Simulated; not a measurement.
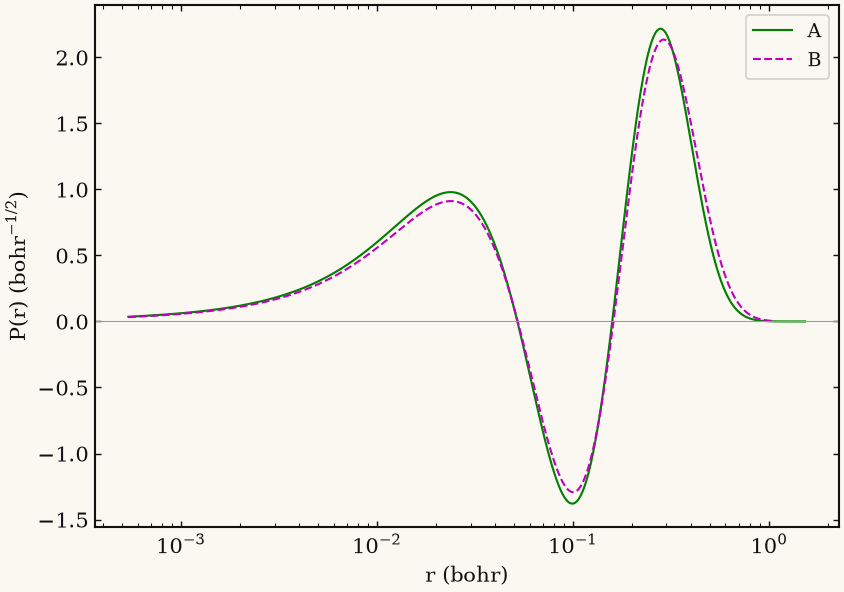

Two charge states of neptunium were computed: Np³⁹⁺ in [Kr] 4d10 4f8 (4f5/2: 6, 4f7/2: 2); Np⁵⁴⁺ in [Kr] 4d3 (4d3/2: 3). Method: Dirac Kohn-Sham, BLYP, spin-unpolarised, spherical densities, finite nucleus; computed with the in-house radial solver.

The plot shows P(r) = r R(r) of the 4p1/2 orbital in both runs (large components where relativistic).

**Which curve belongs to which run?**

A is Np⁵⁴⁺ in [Kr] 4d3 (4d3/2: 3) (⟨r⟩ = 0.284 bohr, eigenvalue −3774 eV); B is Np³⁹⁺ in [Kr] 4d10 4f8 (4f5/2: 6, 4f7/2: 2) (⟨r⟩ = 0.302 bohr, eigenvalue −2644 eV). Fewer electrons screen less, so the orbital shrinks.

Cost: of two timed runs behind this, the shorter took 0.11 s of wall time and the longer 0.14 s, on one thread (processor not recorded).
